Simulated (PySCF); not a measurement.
Single-point calculation of SiH$_{3}$SOF

- system: SiH$_{3}$SOF
- method: HF/ma-def2-TZVP, RHF (PySCF 2.14.0)

The geometry comes from this level: PBE0-D4/def2-TZVP.

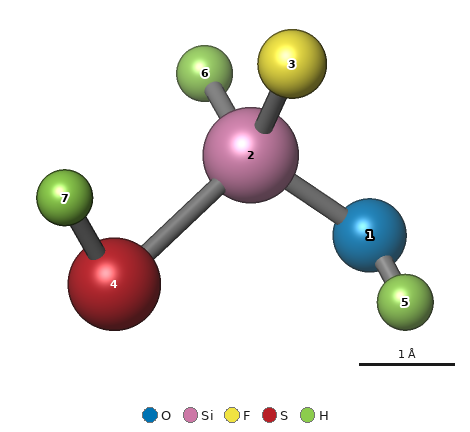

*The structure as given in the input (ball-and-stick view, seen at a tilt; atoms are numbered from 1 in the order of the input).*

Bond lengths as drawn: F–Si 1.59 Å, H–O 0.96 Å, H–S 1.34 Å, H–Si 1.47 Å, O–Si 1.62 Å and S–Si 2.12 Å.

Summary:

```csv
quantity,value
outcome,converged
total energy,−862.776599 hartree
basis functions,170
HOMO,−10.85 eV
LUMO,1.16 eV
dipole moment,0.80 D
hardware,"1 thread of Arm Neoverse V1, 24 GiB of memory available, shared host"
wall time,12 s
peak memory,0.92 GiB
```

Input file (run.py):
```python
# O[SiH](F)S
from pyscf import gto

system = gto.Mole()
system.atom = '''
O   -1.252700   1.036700  -0.295600
Si  -0.023300   0.209800   0.369300
F    1.374200   0.953800   0.184300
S    0.135000  -1.677100  -0.592300
H   -1.313700   1.078400  -1.251900
H   -0.291300   0.148600   1.813800
H    1.433000  -1.818200  -0.273300
'''
system.max_memory = 1860
system.basis = 'ma-def2-tzvp'
system.verbose = 4
system.build()

mf = system.RHF()
mf.conv_tol = 1e-10
mf.kernel()
if not mf.converged:
    mf = mf.newton().run(mf.mo_coeff, mf.mo_occ)

e_tot = mf.e_tot
print('Final energy', e_tot)
```

Run as:
```bash
OMP_NUM_THREADS=1 python run.py
```

Log:
```
PySCF version 2.14.0

[INPUT] num. atoms = 7
[INPUT] num. electrons = 50
[INPUT] charge = 0
[INPUT] spin (= nelec alpha-beta = 2S) = 0
[INPUT] symmetry False subgroup None
[INPUT] Mole.unit = angstrom
[INPUT] Symbol           X                Y                Z      unit          X                Y                Z       unit  Magmom
[INPUT]  1 O     -1.252700000000   1.036700000000  -0.295600000000 AA   -2.367259916243   1.959079073337  -0.558603042421 Bohr   0.0
[INPUT]  2 Si    -0.023300000000   0.209800000000   0.369300000000 AA   -0.044030618702   0.396464540934   0.697875857802 Bohr   0.0
[INPUT]  3 F      1.374200000000   0.953800000000   0.184300000000 AA    2.596861640377   1.802420777610   0.348276524757 Bohr   0.0
[INPUT]  4 S      0.135000000000  -1.677100000000  -0.592300000000 AA    0.255113026816  -3.169259683508  -1.119284783580 Bohr   0.0
[INPUT]  5 H     -1.313700000000   1.078400000000  -1.251900000000 AA   -2.482533209841   2.037880652731  -2.365748135343 Bohr   0.0
[INPUT]  6 H     -0.291300000000   0.148600000000   1.813800000000 AA   -0.550477220086   0.280813302110   3.427585244736 Bohr   0.0
[INPUT]  7 H      1.433000000000  -1.818200000000  -0.273300000000 AA    2.707977536502  -3.435900039684  -0.516462149844 Bohr   0.0

nuclear repulsion = 231.612863309498
number of shells = 68
number of NR pGTOs = 258
number of NR cGTOs = 170
basis = ma-def2-tzvp
ecp = {}

******** <class 'pyscf.scf.hf.RHF'> ********
method = RHF
initial guess = minao
damping factor = 0
level_shift factor = 0
DIIS = <class 'pyscf.scf.diis.CDIIS'>
diis_start_cycle = 1
diis_space = 8
diis_damp = 0
SCF conv_tol = 1e-10
SCF conv_tol_grad = None
SCF max_cycles = 50
direct_scf = True
direct_scf_tol = 1e-13
Set gradient conv threshold to 1e-05
Initial guess from minao.
init E= -862.949759234264
  HOMO = -0.323634877065921  LUMO = 0.0242774974388714  gap/eV = 9.46718
cycle= 1 E= -862.679032642925  delta_E= 0.271  |g|= 0.674  |ddm|= 1.96
  HOMO = -0.409844886590739  LUMO = 0.040049922122411  gap/eV = 12.24226
cycle= 2 E= -862.750025160415  delta_E= -0.071  |g|= 0.404  |ddm|= 0.591
  HOMO = -0.399689125700057  LUMO = 0.0413939887581564  gap/eV = 12.00248
cycle= 3 E= -862.775444789547  delta_E= -0.0254  |g|= 0.0512  |ddm|= 0.196
  HOMO = -0.398901848285746  LUMO = 0.0423950426325463  gap/eV = 12.00830
cycle= 4 E= -862.776485289932  delta_E= -0.00104  |g|= 0.0141  |ddm|= 0.0683
  HOMO = -0.398364215885579  LUMO = 0.0425075021358476  gap/eV = 11.99673
cycle= 5 E= -862.776585379146  delta_E= -0.0001  |g|= 0.0043  |ddm|= 0.0208
  HOMO = -0.398818211924166  LUMO = 0.0424839475250863  gap/eV = 12.00844
cycle= 6 E= -862.776597396238  delta_E= -1.2e-05  |g|= 0.00134  |ddm|= 0.00849
  HOMO = -0.398804392376498  LUMO = 0.0424863852271398  gap/eV = 12.00813
cycle= 7 E= -862.77659866927  delta_E= -1.27e-06  |g|= 0.00048  |ddm|= 0.003
  HOMO = -0.398824015889787  LUMO = 0.0424881242705379  gap/eV = 12.00872
cycle= 8 E= -862.7765987671  delta_E= -9.78e-08  |g|= 0.000153  |ddm|= 0.000753
  HOMO = -0.398838523542004  LUMO = 0.0424866136149758  gap/eV = 12.00907
cycle= 9 E= -862.776598777038  delta_E= -9.94e-09  |g|= 3.22e-05  |ddm|= 0.000262
  HOMO = -0.398838151726423  LUMO = 0.0424863484488223  gap/eV = 12.00905
cycle= 10 E= -862.776598777823  delta_E= -7.85e-10  |g|= 1.02e-05  |ddm|= 7.84e-05
  HOMO = -0.398839320972641  LUMO = 0.042486350469811  gap/eV = 12.00908
cycle= 11 E= -862.776598777917  delta_E= -9.32e-11  |g|= 3.27e-06  |ddm|= 2.67e-05
  HOMO = -0.398839418324023  LUMO = 0.0424863019582618  gap/eV = 12.00908
```

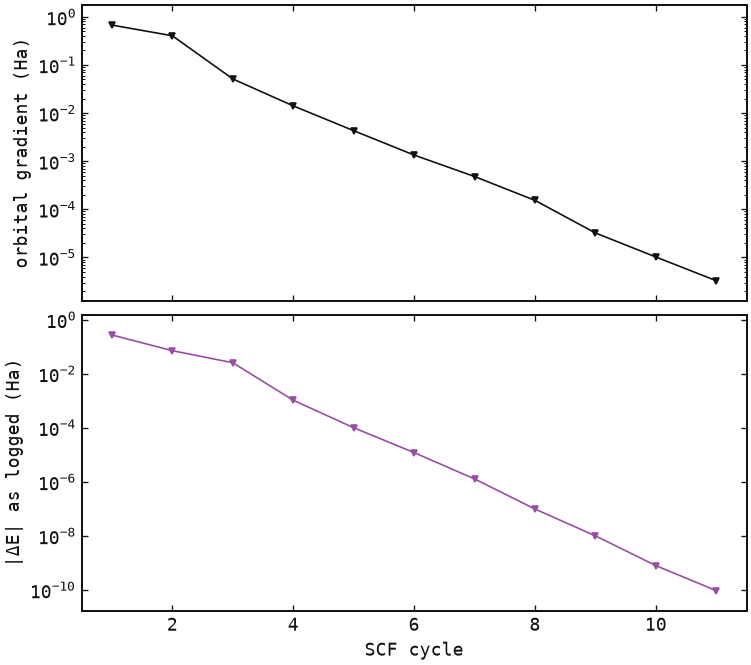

*Convergence of the self-consistent field: orbital gradient and size of the energy change against the SCF cycle.*

The residual falls at every step.

```
Extra cycle  E= -862.776598777924  delta_E= -7.5e-12  |g|= 1.65e-06  |ddm|= 6.64e-06
converged SCF energy = -862.776598777924
Final energy -862.7765987779242
```

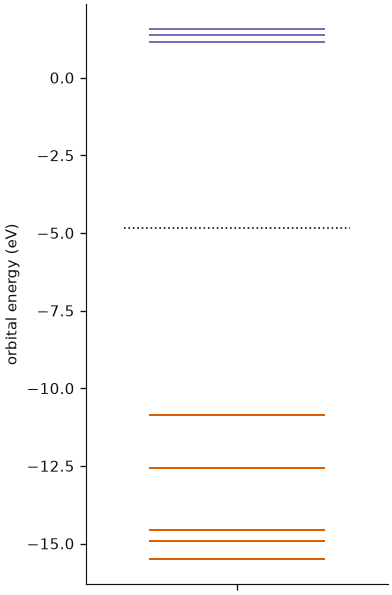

*Orbital energies near the frontier; the dotted line parts filled from empty levels, and levels within 0.02 eV of each other stand side by side.*

Highest filled −10.85 eV, lowest empty 1.16 eV, 12.01 eV apart.
